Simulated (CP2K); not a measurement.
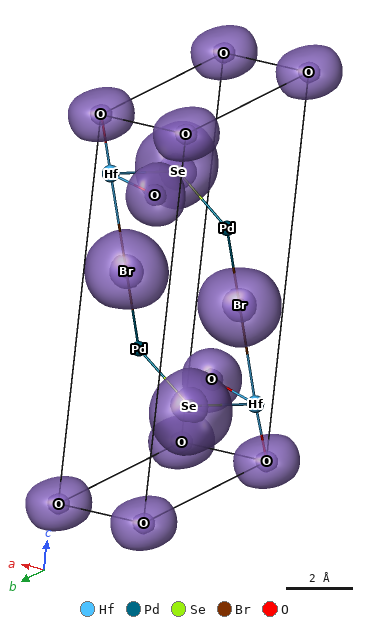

Figure. Hf₂Pd₂Se₂Br₂O₃. Isosurface of the electron localisation function at 0.65 (purple), seen at an oblique angle. Core shells and regions of very low density are left out. Sticks mark near contacts.

Space group P1; a generated structure, not necessarily the stable one; changed on purpose from its base cell (atoms moved at random by about 0.05 A); not relaxed (largest force 1.0 eV/Å).

Method: Kohn-Sham DFT of a periodic cell, PBE, GTH-PBE with UZH-TZVP basis (CP2K).

In a pseudopotential calculation such maps are meaningful between the atoms, not at the nuclei.

### Describe the localisation domains.

The surface consists of two regions wrapped around Br (the valence shell of each), three regions wrapped around O (the valence shell of each) and two regions wrapped around Se (the valence shell of each), counted in one cell of 11 atoms. Regions shared between cells count once.

Values along some short contacts:
Hf–O (1.93 Å): the ELF peaks at about 0.85 in the valence shell of O, 0.6 Å from its nucleus, and drops to about 0.25 between the two atoms; no localised pair shows between them. Pd–Se (2.43 Å): the ELF is about 0.40 at the midpoint.

Cost: the PBE single point behind this (11 atoms in its input) needed 10 min (wall time) on 6 MPI ranks of Arm Neoverse V1. The command was `OMP_NUM_THREADS=1 mpirun -n 6 cp2k.psmp -i hf2pd2se2br2o3_scf.inp -o hf2pd2se2br2o3_scf.out`. The host was shared, so the time is rough.
